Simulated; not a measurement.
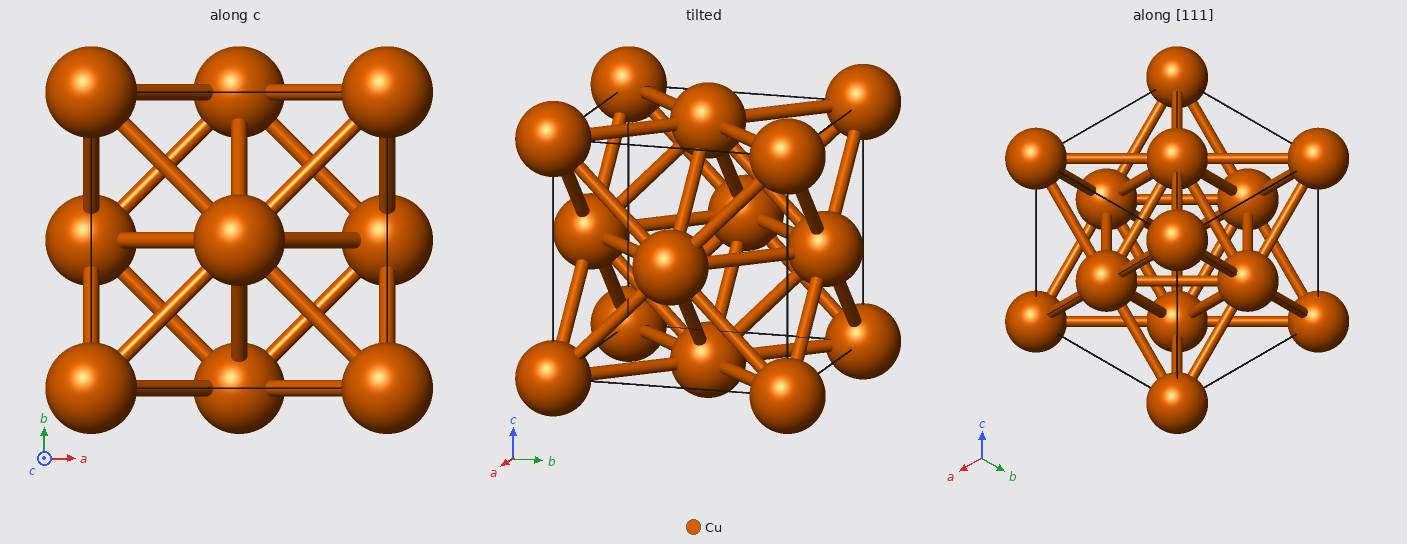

An orthographic ball-and-stick view of the structure, along the c axis, slightly off an axis and along [111]. The conventional unit cell is outlined; an atom on or near a face, edge or corner is repeated at each equivalent position.

Bonds are drawn for Cu–Cu up to 2.88 Å (cut-off distances).

How many atoms make up the cell?

4 (copper), counting shared atoms by their share.

What is the Hermann-Mauguin symbol of the space group?

Fm-3m (No. 225), with Cu on 4a.

What extended units do the bonds make?

The bonds build a three-dimensional framework.

The initial geometry was the standard structure of this element. The cell was then strained or its atoms displaced on purpose. It went into a calculation with the program.

Run time: the HSE06 single point behind this took 20 s of wall time on 4 threads (processor not recorded). The program was a development build.
